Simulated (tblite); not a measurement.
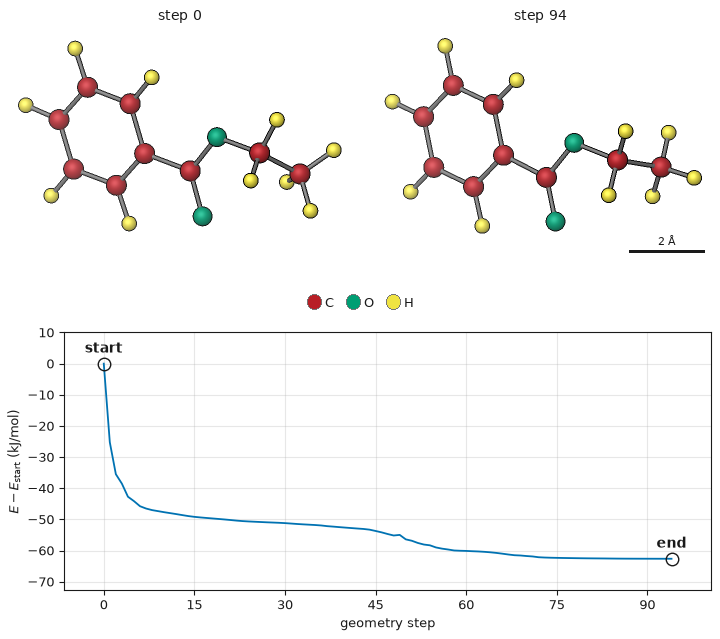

First and last geometry of a relaxation of C₉H₁₀O₂, with the history of the run. Style: ball-and-stick. Shown at a tilt.

All numbers below come from GFN2-xTB geometry optimisation, gas phase (tblite). 

Q: Read the history and describe the run.

A: It converged. The atom that moves furthest after the best rigid fit is an H atom (1.09 Å). Largest moves by element: H 1.09 Å, O 0.34 Å, C 0.23 Å. Near-neighbour distances that change, for instance: C–O 1.268 → 1.208 Å, C–O 1.388 → 1.341 Å, C–O 1.379 → 1.426 Å, C–H 1.132 → 1.092 Å. Bond angles that change, for instance: O–C–C 118.7° → 112.3°, O–C–C 118.7° → 124.1°, C–C–H 105.7° → 111.1°. Among other motions, torsion angles change about C–C by about 55°, C–O by about 25°. The energy falls by 62.6 kJ/mol in 94 geometry steps. The run took 0.56 s on 2 threads of Intel(R) Xeon(R) 6975P-C, on a shared host.

| step | E − E(0), kJ/mol |
| --- | --- |
| 0 | 0.00 |
| 1 | -25.24 |
| 2 | -35.48 |
| 3 | -38.53 |
| 4 | -42.72 |
| 5 | -44.14 |
| 6 | -45.77 |
| 7 | -46.51 |
| 8 | -47.02 |
| 9 | -47.35 |
| 10 | -47.69 |
| 14 | -48.93 |
| 19 | -49.86 |
| 23 | -50.55 |
| 28 | -51.01 |
| 32 | -51.47 |
| 37 | -52.17 |
| 41 | -52.78 |
| 45 | -53.71 |
| 50 | -56.40 |
| 54 | -58.32 |
| 59 | -60.06 |
| 63 | -60.41 |
| 67 | -61.27 |
| 72 | -62.15 |
| 76 | -62.38 |
| 81 | -62.51 |
| 85 | -62.58 |
| 90 | -62.62 |
| 94 | -62.63 |
